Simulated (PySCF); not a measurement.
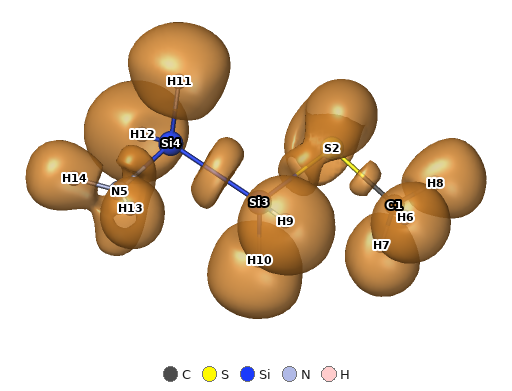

*CH₉NSSi₂. Isosurface of the ELF at 0.8 (orange), seen at a tilt. Core shells and regions of very low density are left out.*

Geometry: GFN2-xTB.

Method: PySCF, PBE0/pcSseg-1, SCF density, gas phase, non-relativistic.

Input file:

```
{"job": {"kind": "nmr", "xc": "PBE0", "basis": "pcSseg-1"}, "charge": 0, "multiplicity": 1}
C     -3.138005    -0.110362    -0.069724
S     -1.693036    -0.895751     0.698569
Si    -0.122241     0.247457    -0.229152
Si     1.884058    -0.611936     0.482374
N      3.025427     0.448301    -0.258009
H     -3.166981     0.940785     0.200263
H     -3.082667    -0.222575    -1.148328
H     -4.016992    -0.618294     0.312757
H     -0.427291     1.643205     0.125688
H     -0.427624     0.175872    -1.663367
H      2.000937    -0.715043     1.949169
H      2.229524    -1.926749    -0.063556
H      2.933152     1.443585    -0.134110
H      4.001064     0.201033    -0.224739
```

Command:

```sh
OMP_NUM_THREADS=1 python probes_run.py task.json out
```

Where are the electrons localised?

Answer. The ELF exceeds this value in one region between bonded C–S atoms (shared pairs), one region between bonded Si–Si atoms (shared pairs), seven regions around hydrogen nuclei, one region on S in which the atom's valence shell and bonds are merged and one joined region spread over several atoms (H, N), in which their bonds and any lone pairs are merged. Profiles from the grid: Si–N (1.72 Å): the ELF peaks at about 0.90 between the atoms: a shared but strongly polarised pair. C–S (1.82 Å): the ELF peaks at about 0.90 between the atoms; a shared electron pair.

Time and hardware: the PBE0/pcSseg-1 NMR shielding run behind this (14 atoms in its input) needed 32 s (wall time) on one thread of Intel Xeon Platinum 8259CL, with a peak memory of 0.71 GiB. The host was shared, so the time is rough.
